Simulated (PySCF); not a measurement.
```xyz
18

C     1.7356    0.6680    1.1641
B     1.1278    0.0488   -0.1530
C     2.0962   -0.3697   -1.3247
Si   -0.7670   -0.1994   -0.3442
C    -1.5727   -0.8545   -1.8946
N    -2.0116   -1.2588   -2.8756
C    -1.9866   -0.5867    1.0807
C    -2.1195    0.8172    0.5536
H     2.5991    0.1045    1.5171
H     2.1123    1.6702    0.9497
H     1.0381    0.7625    1.9942
H     2.1168   -1.4582   -1.4081
H     3.1261   -0.0413   -1.1991
H     1.7484   -0.0178   -2.2961
H    -1.5921   -0.6939    2.0806
H    -2.8172   -1.2508    0.8961
H    -3.0362    1.0530    0.0346
H    -1.8064    1.6131    1.2131
```

Geometry: GFN2-xTB.

Computed with PBE0/pcSseg-1, SCF density, gas phase, non-relativistic in PySCF 2.14.0.

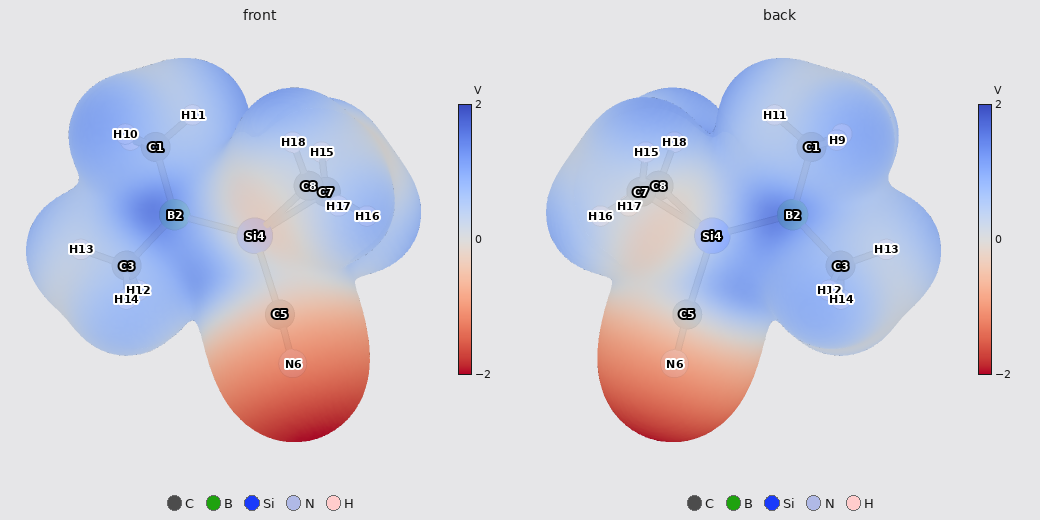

C₅H₁₀BNSi (SMILES CB(C)[Si]1(C#N)CC1). The molecular electrostatic potential painted on the density surface at 0.002 e/bohr³, seen from the front and from behind; the colour scale runs from red (negative) to blue (positive).

Where is the surface potential most negative and most positive?

The most negative region (about −2.0 V, or −46 kcal/mol for a unit charge) lies over N6, the most positive (about +1.4 V, or +32 kcal/mol for a unit charge) over B2. N6 is a likely acceptor of a hydrogen bond.

Cost: the PBE0/pcSseg-1 NMR shielding run behind this (18 atoms in its input) took 78 s of wall time on one thread of Arm Neoverse N1, with a peak memory of 0.9 GiB. The host was shared with other jobs, which can slow a run.
